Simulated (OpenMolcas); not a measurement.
**C2HCl2F3 (2,2-Dichloro-1,1,1-trifluoroethane): PBE50/ANO-RCC-VDZP (DKH4)**

What is the vertical ionisation energy of C2HCl2F3 (2,2-Dichloro-1,1,1-trifluoroethane) at PBE50/ANO-RCC-VDZP (DKH4)? 

The calculation is run with OpenMolcas 26.06.

## (1) The structure to begin with

C2HCl2F3 has 8 atoms, charge 0, and is taken as a singlet. As SMILES, `FC(F)(F)C(Cl)Cl`. The coordinates come from a GFN2-xTB relaxation.

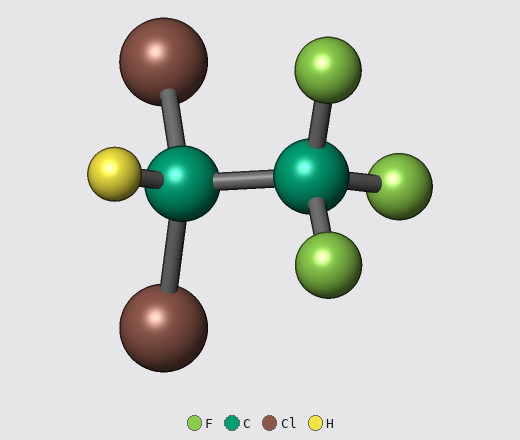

Viewed from a chosen angle; fluorine green, carbon teal, chlorine brown, hydrogen yellow.

## (2) A single-point energy at PBE50/ANO-RCC-VDZP (DKH4)

Input file job.inp:

```
>>> EXPORT MOLCAS_PRINT=2

&GATEWAY
  Coord
  8
  bohr
  F     -0.41162014    -2.56483078     2.16961346
  C      0.34047196    -1.42252913     0.04660065
  F      2.81527619    -1.86961944    -0.18156489
  F     -0.81307356    -2.55659158    -1.87150916
  C     -0.18812224     1.42373856     0.16221409
  Cl    -3.47737953     1.90117786     0.56903433
  Cl     0.91496760     2.84600313    -2.66402251
  H      0.81946084     2.24263248     1.76961513
  Basis=ANO-RCC-VDZP
  Group=NoSym

&SEWARD
  Relativistic=R04O02
  Expert

&SCF
  KSDFT=HYB_GGA_XC_PBE50
  PrOrbitals=1 1
```

On the command line:

```bash
$ export MOLCAS_MEM=1860
$ pymolcas job.inp > job.log
```

Standard output:

```text
--- Start Module: gateway ---
[...]
--- Stop Module: gateway /rc=_RC_ALL_IS_WELL_ ---
--- Start Module: seward ---
[...]
 ###    WARNING:  EXPERT option is ON!                                       ###
 ###############################################################################
               SEWARD will generate:
[...]
      Basis functions          111
--- Stop Module: seward /rc=_RC_ALL_IS_WELL_ ---
[...]
--- Start Module: scf ---
[...]
       Convergence after  12 Iterations
[...]
::    Total KS-DFT energy                           -1299.4834071091
[...]
      Total spin, S                                     0.0000000000
[...]
      Total electronic charge=   74.000000
      Total            charge=   -0.000000
[...]
      Dipole Moment (debye):
      Origin of the operator (angstrom)=   -0.1976    0.1235   -0.2325
                   X=  3.3284E-01               Y=  1.3877E+00               Z=  8.6403E-01           Total=  1.6683E+00
      Quadrupole Moment (debye*angstrom):
[...]
--- Stop Module: scf /rc=_RC_ALL_IS_WELL_ ---
[...]
```

It took 49 s on 1 thread of Arm Neoverse V2, shared host; peak memory 0.67 GiB.

## (3) The doublet cation

Input file job.inp:

```
>>> EXPORT MOLCAS_PRINT=2
&gateway
coord
8
bohr
F     -0.41162014    -2.56483078     2.16961346
C      0.34047196    -1.42252913     0.04660065
F      2.81527619    -1.86961944    -0.18156489
F     -0.81307356    -2.55659158    -1.87150916
C     -0.18812224     1.42373856     0.16221409
Cl    -3.47737953     1.90117786     0.56903433
Cl     0.91496760     2.84600313    -2.66402251
H      0.81946084     2.24263248     1.76961513
basis=ANO-RCC-VDZP
group=NoSym
&seward
relativistic=R04O02
expert
&scf
uhf
charge=1
spin=2
ksdft=HYB_GGA_XC_PBE50
prorbitals=1 1
```

On the command line:

```bash
$ export MOLCAS_MEM=1860
$ pymolcas job.inp > job.log
```

Standard output:

```text
--- Start Module: gateway ---
[...]
--- Stop Module: gateway /rc=_RC_ALL_IS_WELL_ ---
--- Start Module: seward ---
[...]
 ###    WARNING:  EXPERT option is ON!                                       ###
 ###############################################################################
               SEWARD will generate:
[...]
      Basis functions          111
--- Stop Module: seward /rc=_RC_ALL_IS_WELL_ ---
[...]
--- Start Module: scf ---
[...]
       Convergence after  35 Iterations
[...]
::    Total KS-DFT energy                           -1299.0320871599
[...]
      Total spin, S                                     0.5026451504
[...]
      Total electronic charge=   73.000000
      Total            charge=    1.000000
[...]
      Dipole Moment (debye):
      Origin of the operator (angstrom)=   -0.1976    0.1235   -0.2325
                   X= -8.6283E-01               Y=  5.1406E+00               Z=  2.3453E-01           Total=  5.2178E+00
      Center of Charge (angstrom)
[...]
--- Stop Module: scf /rc=_RC_ALL_IS_WELL_ ---
[...]
```

Run time: 90 s. Hardware: 1 thread of Arm Neoverse V2, shared host; peak memory 0.67 GiB.

## (4) What came out

At PBE50/ANO-RCC-VDZP (DKH4):

| quantity | value |
| --- | --- |
| singlet C2HCl2F3: total energy | -1299.48341 Eh |
| singlet C2HCl2F3: dipole moment | 1.67 D |
| singlet C2HCl2F3: HOMO energy | -10.87 eV |
| singlet C2HCl2F3: LUMO energy | 0.24 eV |
| singlet C2HCl2F3: HOMO–LUMO gap | 11.11 eV |
| doublet cation: total energy | -1299.03209 Eh |
| doublet cation: HOMO energy (highest over α and β) | -16.57 eV |
| doublet cation: LUMO energy (lowest over α and β) | -13.56 eV |
| doublet cation: ⟨S²⟩ | 0.755 |
| vertical ionisation energy (to the doublet cation) | 12.281 eV |

**Reading.** Removing an electron at fixed nuclei costs 12.28 eV (1185 kJ/mol). −ε(HOMO) before ionisation, 10.87 eV, is 1.41 eV below this ionisation energy. Mulliken charges (singlet C2HCl2F3) run from -0.23 on F1 to +0.71 on C2; they depend strongly on the basis. Mulliken charges (doublet cation) run from -0.17 on F3 to +0.69 on C2; they depend strongly on the basis.
